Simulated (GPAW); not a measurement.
Calculation of the molecule and its ions, with input and output: ZnBH₃O

The run: calculation of the molecule and its ions of ZnBH₃O, SMILES [BH2][Zn][OH]. Method and program: PBE/real-space grid, scalar-relativistic datasets (GPAW 26.7.0).

The geometry comes from this level: PBE0-D4/def2-TZVP.

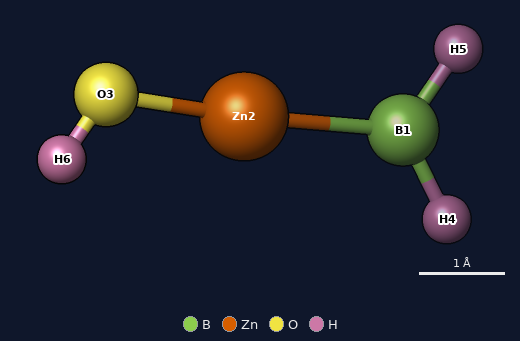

The input geometry (ball-and-stick view, seen at a tilt; atoms are numbered from 1 in the order of the input). Sticks mark near contacts.

Input file (ipea.py)
```python
from ase import Atoms
from gpaw import GPAW

mol = Atoms(['B', 'Zn', 'O', 'H', 'H', 'H'],
    positions=[[ -1.105600,   0.409400,  -0.906500],
               [  0.421100,  -0.026500,   0.368400],
               [  1.765400,  -0.289800,   1.510000],
               [ -1.663900,  -0.437200,  -1.543000],
               [ -1.498500,   1.529200,  -1.064800],
               [  2.081400,  -1.185100,   1.636000]])
mol.center(vacuum=4.5)

energies = {}
for name, charge, unpaired in [('neutral', 0, 0), ('oxidised', 1, 1)]:
    mol.set_initial_magnetic_moments([unpaired / len(mol)] * len(mol))
    dft = GPAW(mode='fd',
               occupations={'name': 'fermi-dirac', 'width': 0.0, 'fixmagmom': unpaired > 0},
               maxiter=100,
               symmetry='off',
               charge=charge,
               xc='PBE',
               h=0.18,
               txt=f'{name}.txt')
    mol.calc = dft
    energies[name] = mol.get_potential_energy()
    print(f'{name:10} {energies[name]:12.5f} eV')

ip = energies['oxidised'] - energies['neutral']
print(f'Vertical IP = {ip:.3f} eV')
```

Run on 1 thread of Arm Neoverse V1, 24 GiB of memory available, shared host.

Launched with:
```bash
OMP_NUM_THREADS=1 python ipea.py
```

What the program printed
```
neutral       -23.63579 eV
oxidised      -13.72492 eV
Vertical IP = 9.911 eV
```

Summary

| quantity | value |
| --- | --- |
| outcome | converged |
| ionisation energy | 9.91 eV |
| wall time | 3.3 min |
| peak memory | 1.6 GiB |
